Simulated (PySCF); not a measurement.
C6H10ClNSi

Input

```
{"job": {"kind": "nmr", "xc": "PBE0", "basis": "pcSseg-1"}, "charge": 0, "multiplicity": 1}
C     -3.350789    -0.464488     1.136679
C     -2.311325     0.007420     0.454737
C     -1.779919    -0.664112    -0.714935
N     -0.793608    -0.305977    -1.411423
Si     0.408342     0.907864    -1.389971
Cl     0.536830     1.481809    -3.323425
C      1.999334    -0.008711    -0.860302
C      1.934035    -0.418586     0.566033
C      2.656270     0.114140     1.535426
H     -3.738481     0.032826     2.009396
H     -3.851120    -1.372671     0.840550
H     -1.805616     0.916406     0.749599
H     -2.297499    -1.577984    -1.014012
H      0.248516     2.127552    -0.593455
H      2.862984     0.635089    -1.025219
H      2.115460    -0.892008    -1.490158
H      1.212126    -1.194576     0.789354
H      3.378518     0.889827     1.338611
H      2.566138    -0.204570     2.559859
```

Launched as:

```sh
OMP_NUM_THREADS=1 python probes_run.py task.json out
```

Geometry: GFN2-xTB.

All numbers below come from PBE0/pcSseg-1, SCF density, gas phase, non-relativistic (PySCF 2.14.0).

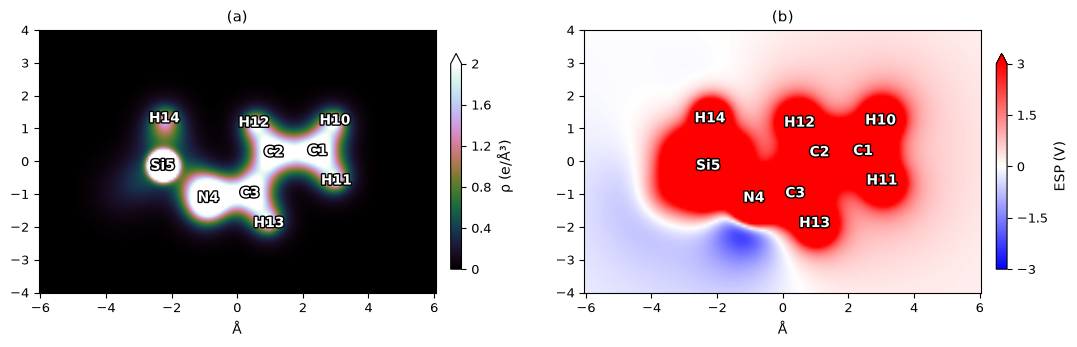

Figure 1. (a) total electron density; (b) molecular electrostatic potential on the plane of atoms C2, C3 and N4.

Describe what can be read from this map.

Answer. Atoms in the plane: C, N, Si and H. C–N (1.26 Å): ρ is about 2.8 e/Å³ halfway. C–C (1.33 Å): ρ is about 2.3 e/Å³ halfway. Si–N (1.71 Å): the density is about 1.1 e/Å³ at the midpoint. C–H (1.08 Å): the density is about 2.1 e/Å³ at the midpoint. C–C (1.45 Å): ρ is about 1.9 e/Å³ halfway. In this plane, outside the dense part of the molecule, the potential is most negative (−2.2 V) near N4.

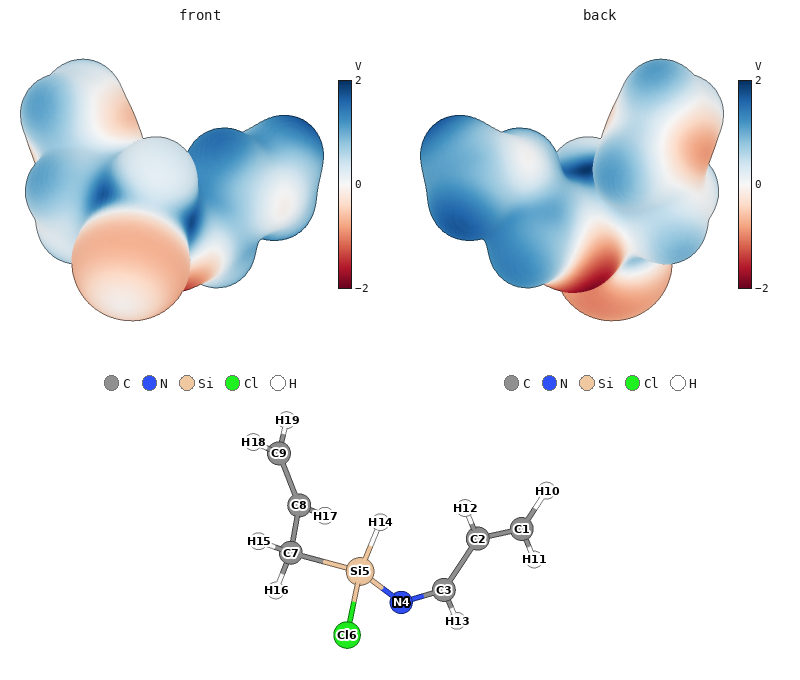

Figure 2. The electrostatic potential painted on the density surface at 0.004 e/bohr³, seen from the front and from behind; red is negative and blue positive. The bare structure is drawn below in the same view.

Where is the surface potential most negative and most positive?

Answer. The most negative region (about −1.8 V) lies over N4, the most positive (about +1.7 V) over Si5, H10 and H11. N4 is a likely acceptor of a hydrogen bond.

What dipole moment does the calculation give?

Answer. Its dipole moment is 3.70 D.

Timing: the PBE0/pcSseg-1 NMR shielding run behind this (19 atoms in its input) took 92 s of wall time on one thread of Arm Neoverse N1, with a peak memory of 0.93 GiB. The host was shared, so the time is rough.
